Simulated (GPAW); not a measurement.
## Run report: CsNa, excited-state calculation

- system: CsNa, SMILES [Na][Cs]
- method: RT-TDDFT (GLLB-SC)/dzp, scalar-relativistic datasets (GPAW 26.7.0)

The geometry comes from this level: GFN2-xTB. Figures and captions count atoms from 1; the log counts them from 0 in places.

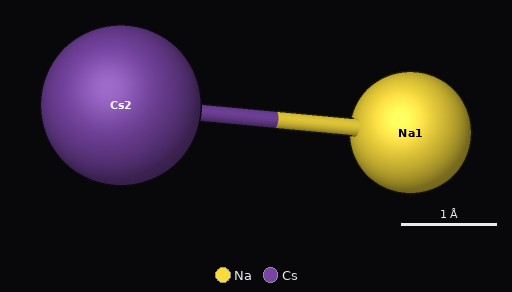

Fig. 1: The input geometry (ball-and-stick view, seen at a tilt; atoms are numbered from 1 in the order of the input). Sticks mark near contacts. Bond lengths as drawn: Cs–Na 3.39 Å.

## Input file (csna_rt.py)
```python
import numpy as np
from ase.io import read
from gpaw import GPAW
from gpaw.lcaotddft import LCAOTDDFT
from gpaw.lcaotddft.dipolemomentwriter import DipoleMomentWriter
from gpaw.tddft.spectrum import photoabsorption_spectrum

atoms = read("csna.xyz")
atoms.center(vacuum=6.5)

dft = GPAW(mode="lcao",
           basis="dzp",
           h=0.3,
           xc="GLLBSC",
           convergence={"density": 1e-08},
           maxiter=200,
           poissonsolver={"name": "MomentCorrectionPoissonSolver", "poissonsolver": "fast", "moment_corrections": 4},
           symmetry="off",
           legacy_gpaw=True,
           txt="-")
atoms.calc = dft
atoms.get_potential_energy()
dft.write("gs.gpw", mode="all")

td = LCAOTDDFT("gs.gpw", txt="td.txt")
DipoleMomentWriter(td, "dm.dat")
td.absorption_kick([0.0, 1e-05, 0.0])
td.propagate(20, 600)
photoabsorption_spectrum("dm.dat", "spec.dat", width=0.2, e_max=20, delta_e=0.1)
spec = np.loadtxt("spec.dat")
w, strength = spec[:, 0], spec[:, 2]
for i in range(1, len(w) - 1):
    if strength[i] > max(strength[i - 1], strength[i + 1], 0.02 * strength.max()):
        print(f'peak at {w[i]:6.2f} eV, S = {strength[i]:.4f} / eV')
```

## File csna.xyz
```
2

Na     0.000000     0.000000     0.000000
Cs     0.000000     0.000000     3.386320
```

Run as:
```bash
OMP_NUM_THREADS=1 python csna_rt.py
```

## What the program printed
```
___ ___ ___ _ _ _
 |   |   |_  | | | |
 | | | | | . | | | |
 |__ |  _|___|_____|  26.7.0
 |___|_|

units:  Angstrom and eV
cores:  1
OpenMP: False

Versions:
  Python: 3.12.14
  ASE:    3.29.0
  Numpy:  2.5.5
  Scipy:  1.18.1
  Libxc:  7.0.0

Input parameters:
  basis: dzp
  convergence: {density: 1e-08}
  h: 0.3
  maxiter: 200
  mode: lcao
  poissonsolver: {moment_corrections: 4,
                  name: MomentCorrectionPoissonSolver,
                  poissonsolver: fast}
  symmetry: off
  xc: GLLBSC

System changes: positions, numbers, cell, pbc, initial_charges, initial_magmoms

Initialize ...

species:
  Na:
    name:    Sodium
    Z:       11.0
    valence: 7
    core:    4
    charge:  0.0  # [|e|]
    file:    Na.GLLBSC.gz
    compensation charges:
      type: gauss
      rc: 0.37  # [Å]
      lmax: 2
    cutoffs:
      filter: 2.17  # [Å]
      core: 2.51  # [Å]
    projectors
    | kind |    occ | energy [eV] | rcut [Å] |
    |------|--------|-------------|----------|
    |   3s |  1.000 |      -3.912 |    1.201 |
    |   2p |  6.000 |     -30.109 |    1.217 |
    |   3p |  0.000 |      -2.230 |    1.217 |
    |    s |        |      23.299 |    1.201 |
    |    d |        |       0.000 |    1.238 |

    LCAO basis set for Na:
      Name: dzp
      File: Na.dzp.basis.gz
      Number of radial functions: 7
      Number of spherical harmonics: 17
        l=0, rc=11.4062 Bohr: 3s-sz confined orbital
        l=1, rc=3.6719 Bohr: 2p-sz confined orbital
        l=1, rc=15.9375 Bohr: 3p-sz confined orbital
        l=0, rc=6.9531 Bohr: 3s-dz split-valence wave
        l=1, rc=2.4219 Bohr: 2p-dz split-valence wave
        l=1, rc=10.0469 Bohr: 3p-dz split-valence wave
        l=1, rc=11.4062 Bohr: p-type Gaussian polarization
      Number of RI-basis functions 0

  Cs:
    name:    Caesium
    Z:       55.0
    valence: 9
    core:    46
    charge:  0.0  # [|e|]
    file:    Cs.GLLBSC.gz
    compensation charges:
      type: gauss
      rc: 0.33  # [Å]
      lmax: 2
    cutoffs:
      filter: 2.06  # [Å]
      core: 2.51  # [Å]
    projectors
    | kind |    occ | energy [eV] | rcut [Å] |
    |------|--------|-------------|----------|
    |   5s |  2.000 |     -26.300 |    1.164 |
    |   6s |  1.000 |      -2.756 |    1.164 |
    |   5p |  6.000 |     -13.212 |    1.058 |
    |    p |        |      13.999 |    1.058 |
    |    d |        |       0.000 |    1.058 |

    LCAO basis set for Cs:
      Name: dzp
      File: Cs.dzp.basis.gz
      Number of radial functions: 11
      Number of spherical harmonics: 29
        l=0, rc=5.2188 Bohr: 5s-sz confined orbital
        l=0, rc=14.1406 Bohr: 6s-sz confined orbital
        l=1, rc=6.3281 Bohr: 5p-sz confined orbital
        l=1, rc=16.0000 Bohr: 6p-sz confined orbital
        l=2, rc=16.0000 Bohr: 5d-sz confined orbital
        l=0, rc=2.8750 Bohr: 5s-dz split-valence wave
        l=0, rc=8.8906 Bohr: 6s-dz split-valence wave
        l=1, rc=3.6406 Bohr: 5p-dz split-valence wave
        l=1, rc=10.6875 Bohr: 6p-dz split-valence wave
        l=2, rc=9.8281 Bohr: 5d-dz split-valence wave
        l=1, rc=14.1406 Bohr: p-type Gaussian polarization
      Number of RI-basis functions 0

Reference energy: -216122.316913  # eV

Spin-paired calculation

Convergence criteria:
 Maximum [total energy] change in last 3 cyles: 0.0005 eV / valence electron
 Maximum integral of absolute [dens]ity change: 1e-08 electrons / valence electron
 Maximum integral of absolute [eigenst]ate change: 4e-08 eV^2 / valence electron
 Maximum number of scf [iter]ations: 200
 (Square brackets indicate name in SCF output, whereas a 'c' in
 the SCF output indicates the quantity has converged.)

Symmetries present (total): 1

  ( 1  0  0)
  ( 0  1  0)
  ( 0  0  1)

1 k-point (Gamma)
1 k-point in the irreducible part of the Brillouin zone
       k-points in crystal coordinates                weights
   0:     0.00000000    0.00000000    0.00000000          1/1

Wave functions: LCAO
  Diagonalizer: Serial LAPACK
  Atomic Correction: dense with blas
  Data-type: float

Occupation numbers: # Zero width

Eigensolver
   LCAO using direct dense diagonalizer

Densities:
  Coarse grid: 44*44*56 grid
  Fine grid: 88*88*112 grid
  Total Charge: 0.000000

Density mixing:
  Method: separate
  Backend: msr1
  Linear mixing parameter: 0.05
  old densities: 10
  Width of damping distribution: 1.1
  Damping of long wavelength oscillations: 1  # (no daming)

Hamiltonian:
  XC and Coulomb potentials evaluated on a 88*88*112 grid
  Using the GLLBSC Exchange-Correlation functional
  Interpolation: tri-quintic (5. degree polynomial)
  Poisson solver: FastPoissonSolver using
    Stencil: 6*3+1=19 point O(h^6) finite-difference Laplacian
    FFT axes: []
    FST axes: [np.int64(0), np.int64(1), np.int64(2)]

    1 moment corrections:
      [center] range(0, 4)

XC parameters: GLLBSC functional being used consists of
  -----------------------------------------------------------------------
  | Weight | Module     | Description                                   |
  -----------------------------------------------------------------------
  |  1.000 | SCREENING  | GGA_X_PBE_SOL with 2 nearest neighbor stencil |
  |  1.000 | RESPONSE   | eps=0.0500 eV                                 |
  |  1.000 | XC         | GGA_C_PBE_SOL with 2 nearest neighbor stencil |
  -----------------------------------------------------------------------

Memory estimate:
  Process memory now: 207.70 MiB
  Calculator: 73.15 MiB
    Density: 38.84 MiB
      Arrays: 20.78 MiB
      Localized functions: 2.54 MiB
      Mixer: 15.52 MiB
    Hamiltonian: 20.19 MiB
      Arrays: 13.60 MiB
      XC: 0.00 MiB
      Poisson: 6.41 MiB
      vbar: 0.19 MiB
    Wavefunctions: 14.11 MiB
      C [qnM]: 0.00 MiB
      S, T [2 x qmm]: 0.03 MiB
      P [aqMi]: 0.00 MiB
      BasisFunctions: 14.07 MiB
      Eigensolver: 0.00 MiB

Total number of cores used: 1

Number of atoms: 2
Number of atomic orbitals: 46
Number of bands in calculation: 12
Number of valence electrons: 16
Bands to converge: occupied

... initialized

Initializing position-dependent things.

Density initialized from atomic densities
         .-------------------------------.
        /|                               |
       / |                               |
      /  |                               |
     /   |                               |
    /    |                               |
   /     |                               |
  /      |                               |
 *       |                               |
 |       |                               |
 |       |                               |
 |       |                               |
 |       |           Cs                  |
 |       |                               |
 |       |                               |
 |       |                               |
 |       |           Na                  |
 |       |                               |
 |       |                               |
 |       |                               |
 |       .-------------------------------.
 |      /                               /
 |     /                               /
 |    /                               /
 |   /                               /
 |  /                               /
 | /                               /
 |/                               /
 *-------------------------------*

Atomic positions and initial magnetic moments

Positions:
   0 Na     6.500000    6.500000    6.500000    ( 0.0000,  0.0000,  0.0000)
   1 Cs     6.500000    6.500000    9.886320    ( 0.0000,  0.0000,  0.0000)

Unit cell:
           periodic     x           y           z      points  spacing
  1. axis:    no    13.000000    0.000000    0.000000    44     0.2955
  2. axis:    no     0.000000   13.000000    0.000000    44     0.2955
  3. axis:    no     0.000000    0.000000   16.386320    56     0.2926

  Lengths:  13.000000  13.000000  16.386320
  Angles:   90.000000  90.000000  90.000000

Effective grid spacing dv^(1/3) = 0.2945

iter:   1 00:00:03    -1.876792        c
iter:   2 00:00:03    -2.069755        c -1.13
iter:   3 00:00:04    -1.520767        c -1.07
iter:   4 00:00:05    -0.886659        c -1.30
iter:   5 00:00:05    -0.636909        c -1.46
iter:   6 00:00:06    -0.615882        c -1.90
iter:   7 00:00:07    -0.633140        c -1.80
iter:   8 00:00:08    -0.614423        c -1.91
iter:   9 00:00:08    -0.621736        c -2.00
iter:  10 00:00:09    -0.629146        c -2.29
iter:  11 00:00:10    -0.642205        c -2.72
iter:  12 00:00:11    -0.636061        c -2.63
iter:  13 00:00:11    -0.620108        c -2.62
iter:  14 00:00:12    -0.625787        c -2.75
iter:  15 00:00:13    -0.626480c       c -3.14
iter:  16 00:00:14    -0.627987c       c -3.45
iter:  17 00:00:14    -0.626771c       c -3.79
iter:  18 00:00:15    -0.626772c       c -4.57
iter:  19 00:00:16    -0.626609c       c -4.70
iter:  20 00:00:17    -0.626671c       c -4.84
iter:  21 00:00:18    -0.626556c       c -4.67
iter:  22 00:00:18    -0.626580c       c -5.63
iter:  23 00:00:19    -0.626582c       c -5.55
iter:  24 00:00:20    -0.626599c       c -5.40
iter:  25 00:00:21    -0.626574c       c -5.69
iter:  26 00:00:21    -0.626578c       c -5.89
iter:  27 00:00:22    -0.626581c       c -5.89
iter:  28 00:00:23    -0.626580c       c -6.84
iter:  29 00:00:24    -0.626580c       c -7.23
iter:  30 00:00:25    -0.626579c       c -7.15
iter:  31 00:00:25    -0.626579c       c -7.07
iter:  32 00:00:26    -0.626580c       c -6.92
iter:  33 00:00:27    -0.626580c       c -7.99
iter:  34 00:00:28    -0.626580c       c -7.91
iter:  35 00:00:29    -0.626580c       c -7.83
iter:  36 00:00:30    -0.626580c       c -7.98
iter:  37 00:00:31    -0.626580c       c -7.98
iter:  38 00:00:31    -0.626580c       c -9.11c

Converged after 38 iterations.

Dipole moment: (0.000000, 0.000000, 1.887287) |e|*Ang

Energy contributions relative to reference atoms: (reference = -216122.316913)

Kinetic:         +8.877343
Potential:       -7.565886
External:        +0.000000
XC:              -2.299940
Entropy (-ST):   +0.000000
Local:           +0.361903
SIC:             +0.000000
--------------------------
Free energy:     -0.626580
Extrapolated:    -0.626580

GLLBSC response reference energy: -3.33956 eV (from HOMO)

 Band  Eigenvalues  Occupancy
    0    -27.94662    2.00000
    1    -27.89099    2.00000
    2    -27.89099    2.00000
    3    -26.24144    2.00000
    4    -13.23510    2.00000
    5    -13.18309    2.00000
    6    -13.18309    2.00000
    7     -3.33956    2.00000
    8     -2.07312    0.00000
    9     -2.07312    0.00000
   10     -1.78064    0.00000
   11     -0.72587    0.00000

Fermi level: -2.70634

Gap: 1.266 eV
Transition (v -> c):
  (s=0, k=0, n=7, [0.00, 0.00, 0.00]) -> (s=0, k=0, n=8, [0.00, 0.00, 0.00])
No difference between direct/indirect transitions
Writing to gs.gpw (mode='all')

Calculating photoabsorption spectrum from file "dm.dat"
Sinc contamination 0.001297209297314963
Sinc contamination 0.00129721
Calculated photoabsorption spectrum saved to file "spec.dat"
peak at   1.70 eV, S = 2.3753 / eV
peak at   3.20 eV, S = 0.3993 / eV
peak at   5.40 eV, S = 0.1835 / eV
peak at  11.30 eV, S = 0.2719 / eV
peak at  12.90 eV, S = 0.4131 / eV
peak at  13.80 eV, S = 0.5128 / eV
peak at  15.70 eV, S = 0.3764 / eV
peak at  17.90 eV, S = 7.8328 / eV
peak at  19.30 eV, S = 1.3049 / eV
```

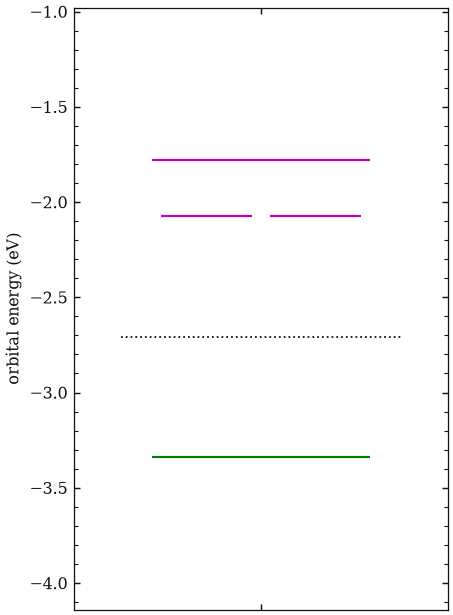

Fig. 2: Orbital energies near the frontier; the dotted line parts filled from empty levels, and levels within 0.02 eV of each other stand side by side. Highest filled −3.34 eV, lowest empty −2.07 eV, 1.27 eV apart.

## Key numbers

- outcome: converged
- energy relative to the program's reference atoms: −0.6266 eV
- basis functions: 46
- HOMO: −3.34 eV
- LUMO: −2.07 eV
- dipole moment: 9.07 D
- hardware: 1 thread of Intel Xeon @ 2.70GHz, 189 GiB of memory available, shared host
- wall time: 19 min
- peak memory: 0.52 GiB

On so coarse a grid the energy depends on the position of the molecule, which gives spurious forces.
